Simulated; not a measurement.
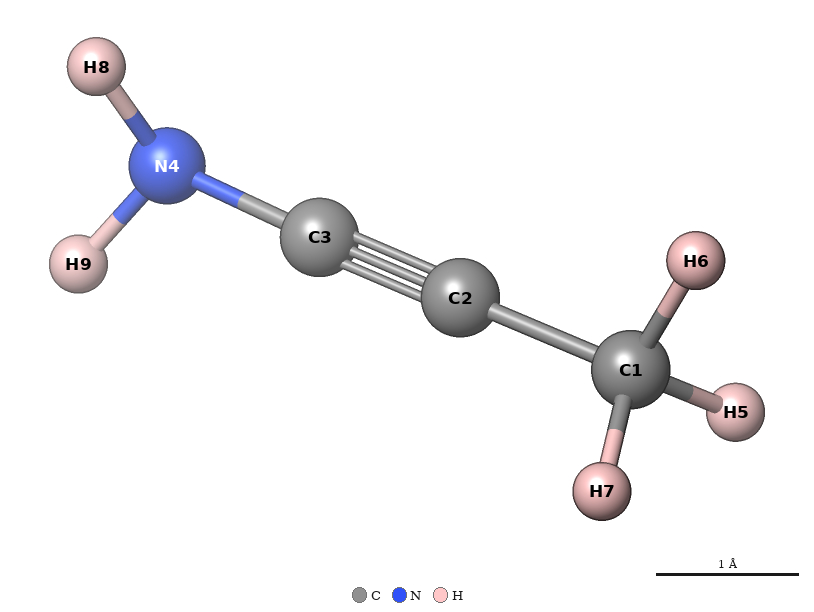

Orthographic view. Depth is shown by fading: the farther an atom, the more it takes the colour of the background. The computed structure is the end point of a PBE0-D4/def2-TZVP optimisation. No frequency run is at hand to confirm it as a minimum.

Write a MOL file (V2000) with the atoms in numerical order, bonds sorted by atom number with the orders drawn, and coordinates in the frame of the picture: x right, y up, z towards the viewer, origin at the mean position.

```
C3H5N
                    3D

  9  8  0  0  0  0  0  0  0  0999 V2000
    1.4900   -0.6000    0.7200 C   0  0  0  0  0  0  0  0  0  0  0  0
    0.2800   -0.0900    0.0900 C   0  0  0  0  0  0  0  0  0  0  0  0
   -0.7200    0.3400   -0.4300 C   0  0  0  0  0  0  0  0  0  0  0  0
   -1.7900    0.8400   -1.0600 N   0  0  0  0  0  0  0  0  0  0  0  0
    2.2300   -0.9000   -0.0300 H   0  0  0  0  0  0  0  0  0  0  0  0
    1.9500    0.1700    1.3400 H   0  0  0  0  0  0  0  0  0  0  0  0
    1.2800   -1.4600    1.3600 H   0  0  0  0  0  0  0  0  0  0  0  0
   -2.3000    1.5500   -0.5400 H   0  0  0  0  0  0  0  0  0  0  0  0
   -2.4200    0.1500   -1.4400 H   0  0  0  0  0  0  0  0  0  0  0  0
  1  2  1  0
  1  5  1  0
  1  6  1  0
  1  7  1  0
  2  3  3  0
  3  4  1  0
  4  8  1  0
  4  9  1  0
M  END
```

Cost: the PBE0-D4/def2-TZVP relaxation behind this (9 atoms in its input) took 36 s on 2 threads of Arm Neoverse V2. Command: `dft run in.yaml --threads 2 --pin off --events-out ev --progress --plain --max-ram 4352MiB`. The host was shared, and the program was a development build.
